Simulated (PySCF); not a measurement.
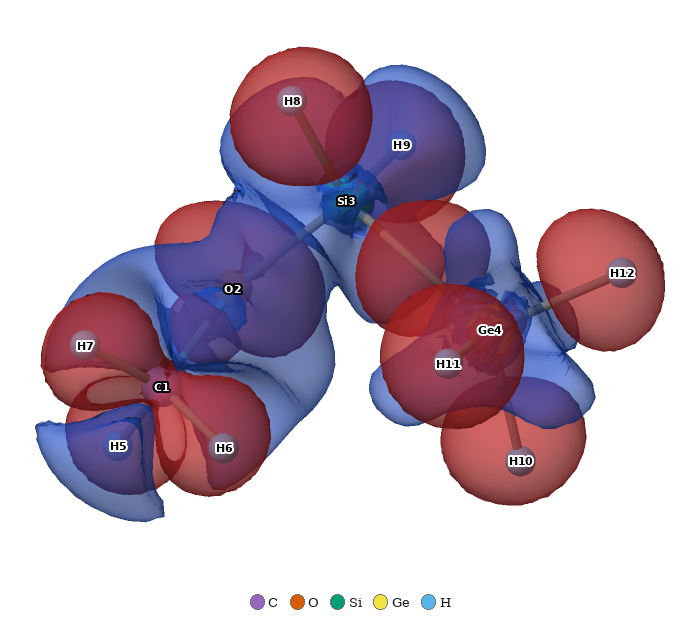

Figure 1: CH₈GeOSi, SMILES `CO[SiH2][GeH3]`. Deformation density (molecule less spherical, spin-averaged free atoms at the same positions), surfaces at ±0.04 e/Å³; red: gain, blue: loss.

Method: B3LYP/def2-SVP; geometry: GFN2-xTB; program: PySCF. No frequency check shows the geometry to be a minimum. GFN2-xTB bond lengths at metals and heavier atoms can be off by up to 0.1 Å and shapes distorted, which carries into these values.

Cartesian coordinates (Å):

```
C1      -2.2455   -1.1466    0.1141
O2      -1.9494    0.1440   -0.3152
Si3     -0.6725    1.0556    0.0859
Ge4      1.2976   -0.2056   -0.0135
H5      -2.9718   -1.5792   -0.5752
H6      -1.3458   -1.7730    0.1258
H7      -2.6733   -1.1288    1.1199
H8      -0.8166    1.6018    1.4427
H9      -0.7858    2.0857   -0.9345
H10      1.3922   -1.2086   -1.1311
H11      1.6012   -1.0560    1.1920
H12      2.5596    0.5851   -0.1734
```

### Describe the bonding that the map shows.

The five largest and four smallest: C1–H5: +0.74 e/Å³ at the bond critical point (bond length 1.09 Å, Mayer order 1.0). C1–H7: +0.73 e/Å³ at the bond critical point (bond length 1.09 Å, Mayer order 1.0). C1–H6: +0.71 e/Å³ at the bond critical point (bond length 1.10 Å, Mayer order 1.0). Ge4–H12: +0.23 e/Å³ at the bond critical point (bond length 1.50 Å, Mayer order 0.9). Ge4–H10: +0.23 e/Å³ at the bond critical point (bond length 1.50 Å, Mayer order 1.0). Si3–H8: +0.18 e/Å³ at the bond critical point (bond length 1.47 Å, Mayer order 0.9). Si3–Ge4: +0.16 e/Å³ at the bond critical point (bond length 2.34 Å, Mayer order 0.9). C1–O2: +0.07 e/Å³ at the bond critical point (bond length 1.39 Å, Mayer order 1.0); up to 0.6 Å beside the axis the gain reaches +0.27 e/Å³. O2–Si3: +0.03 e/Å³ at the bond critical point (bond length 1.62 Å, Mayer order 1.1); up to 0.6 Å beside the axis the gain reaches +0.31 e/Å³. In all, 2.7 electrons gather in the regions of gain relative to the promolecule. A small or negative value marks a very polar bond, one between electron-rich atoms, whose free-atom densities already overlap strongly, a long bond to a heavier atom, or a closed-shell contact such as a hydrogen bond.

### Where do the Hirshfeld charges lie?

The highest Hirshfeld charge is on Si3 (+0.34 e), the lowest on O2 (−0.21 e).

The PySCF run behind this (12 atoms in its input) took 6.2 s on one thread of AMD EPYC 9R45 (Zen 5). The host was shared with other jobs.
